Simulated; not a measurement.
**CH5ClMoN2O: density, localisation and related maps**

| atom | x (Å) | y (Å) | z (Å) |
| --- | --- | --- | --- |
| C | -0.1650 | -1.5231 | 1.2725 |
| Cl | -0.5809 | 3.2378 | 0.2446 |
| Mo | -0.0623 | 1.0804 | -0.3724 |
| N | 1.5702 | 1.0429 | -0.9034 |
| N | -1.0627 | 0.6362 | -1.6953 |
| O | -0.2767 | -0.1680 | 0.9795 |
| H | 0.8732 | -1.8735 | 1.1370 |
| H | -0.8317 | -2.1239 | 0.6294 |
| H | -0.4536 | -1.6872 | 2.3233 |
| H | 2.3231 | 0.9418 | -1.5803 |
| H | -1.2656 | 0.3876 | -2.6610 |

Geometry: PBE0-D4/def2-SVP; core potentials replace the inner electrons of Mo.

All numbers below come from isolated molecule in a Gaussian basis; Kohn-Sham density functional theory, functional PBE0.

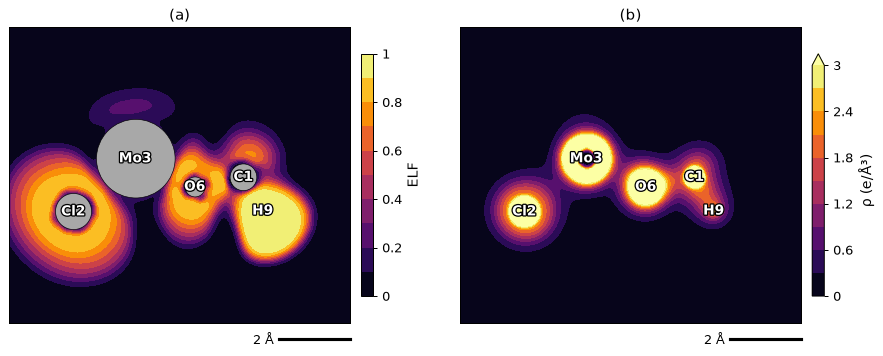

Figure 1. (a) electron localisation function; (b) electron density on the plane of atoms C1, O6 and Mo3. Grey discs cover the atomic cores in the ELF map.

What do the fields say about this system?

- Atoms in the plane: C, Cl, Mo, O and H.
- C–O (1.39 Å): the density is about 2.1 e/Å³ at the midpoint, with its minimum of 1.8 e/Å³ about 0.5 Å from C; the ELF peaks at about 0.85 between the atoms (a shared but strongly polarised pair).
- Mo–O (1.85 Å): ρ at the midpoint is about 1.1 e/Å³; the ELF peaks at about 0.80 in the valence shell of O, 0.5 Å from its nucleus, and drops to about 0.25 between the two atoms.
- Mo–Cl (2.30 Å): the density is about 0.63 e/Å³ at the midpoint; the ELF peaks at about 0.85 in the valence shell of Cl, 0.8 Å from its nucleus, and is about 0.35 at the midpoint.
- C–H (1.10 Å): ρ at the midpoint is about 2 e/Å³; the ELF climbs to about 1 towards the hydrogen, as it does in any bond to H (a covalent bond by its length).

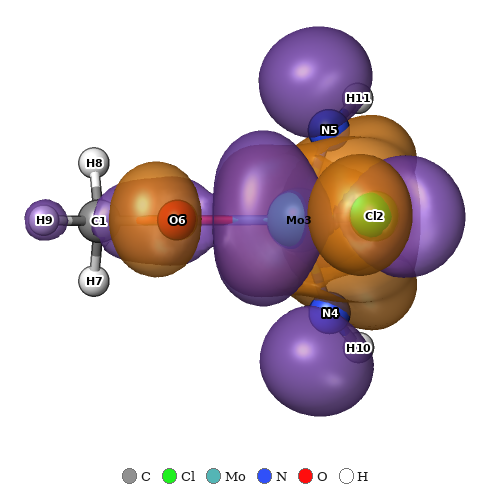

Figure 2. The LUMO at ±0.06 Å⁻³ᐟ² (orange and purple are the two phases), seen across its widest extent.

What is the character of this orbital?

Its weight (Hirshfeld) is mainly on Mo3 (about 55 %), N4 (about 10 %), N5 (about 10 %), Cl2 (about 10 %) and O6 (about 10 %). Its energy is −2.01 eV.

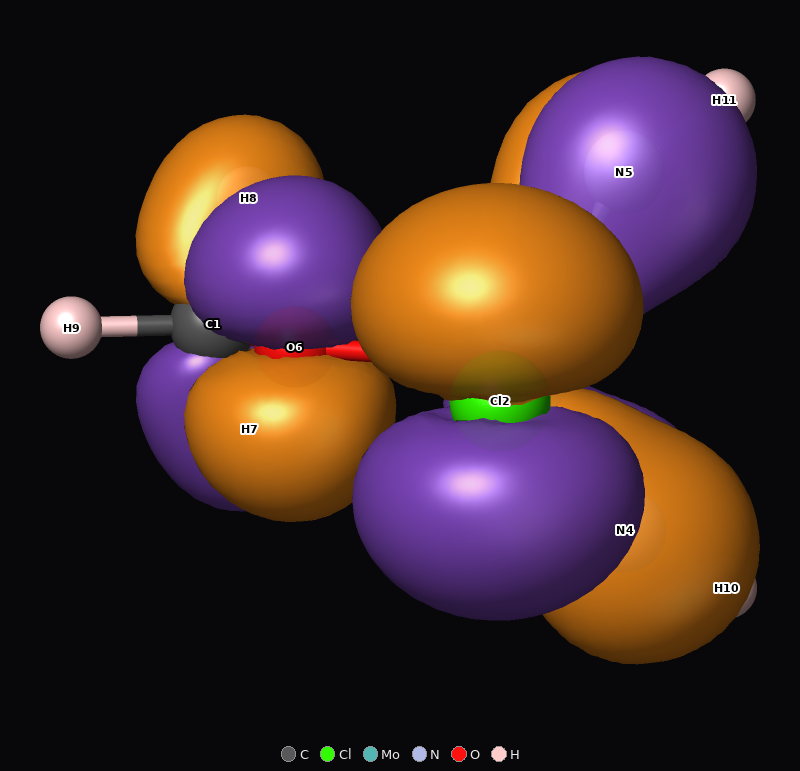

Figure 3. The HOMO−1 at ±0.08 Å⁻³ᐟ² (orange and purple are the two phases), seen at a tilt.

Describe this orbital and give its energy.

Its weight (Hirshfeld) is mainly on Cl2 (about 30 %), O6 (about 20 %), N4 (about 15 %), N5 (about 15 %) and Mo3 (about 10 %); largely a combination of lone pairs on Cl2, O6, N4 and N5. Its energy is −8.16 eV.

Cost: the run behind this (11 atoms in its input) took 7.8 s on 2 threads of Arm Neoverse V2. The command was `dft run input.yaml --threads 2 --pin off --max-ram 6090MiB --events-out events.jsonl --progress --plain --runs-dir runs`. The host was shared, and the program was a development build.
